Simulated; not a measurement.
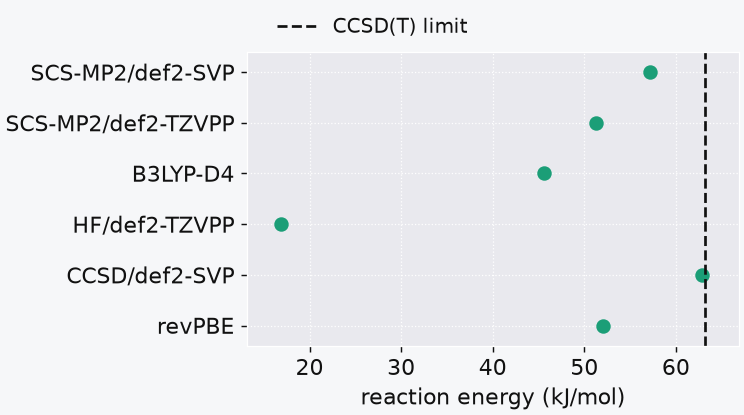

Electronic reaction energy of GaPH₄S (S[PH][GaH2]) + H₂O (O) → PH₃SO (OPS) + GaH₃ ([GaH3]) (SMILES in brackets) at several levels (functionals in def2-TZVPP unless a basis is named), isolated molecules at PBE0-D4 triple-zeta geometries, minima by their frequencies, no zero-point or thermal terms. The line is frozen-core CCSD(T) at the basis limit (MP2 extrapolated from triple and quadruple zeta, plus CCSD(T) less MP2 in a smaller set). No dispersion term is added to revPBE. The distance of SCS-MP2/def2-SVP, SCS-MP2/def2-TZVPP and CCSD/def2-SVP to the limit includes basis error.

Question: Which level comes closest to the line (CCSD(T) limit), and which misses most?

Answer: Closest CCSD/def2-SVP (62.9 kJ/mol), against 63.2 kJ/mol; farthest HF/def2-TZVPP (16.9 kJ/mol).

Question: What range do the values span, the line included?

Answer: From 16.9 kJ/mol (HF/def2-TZVPP) to 63.2 kJ/mol (CCSD(T) limit).

Caveats: no scalar relativity up to krypton; outer-core shells are correlated without core-valence functions, which makes the correlated values less sure.
